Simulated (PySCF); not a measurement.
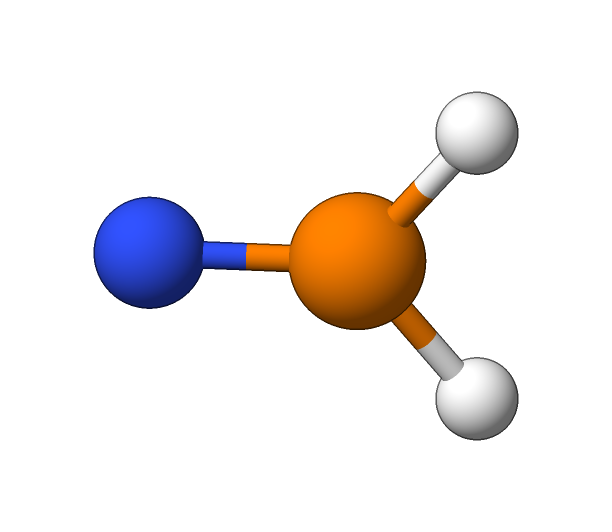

Rendered structure (ball-and-stick style). Every bond is drawn as one stick, whatever its order. Colours: phosphorus orange, nitrogen blue, hydrogen white.

The computed structure is the end point of a PBE0/def2-TZVP optimisation.

What does the picture show?

Formula H₂NP. The point group is C2v. All atoms lie on one plane. Coordination: 1 P trigonal planar.

Cost: the calculation behind this (4 atoms in its input) took 7.3 s (wall time) on 4 threads (processor not recorded).
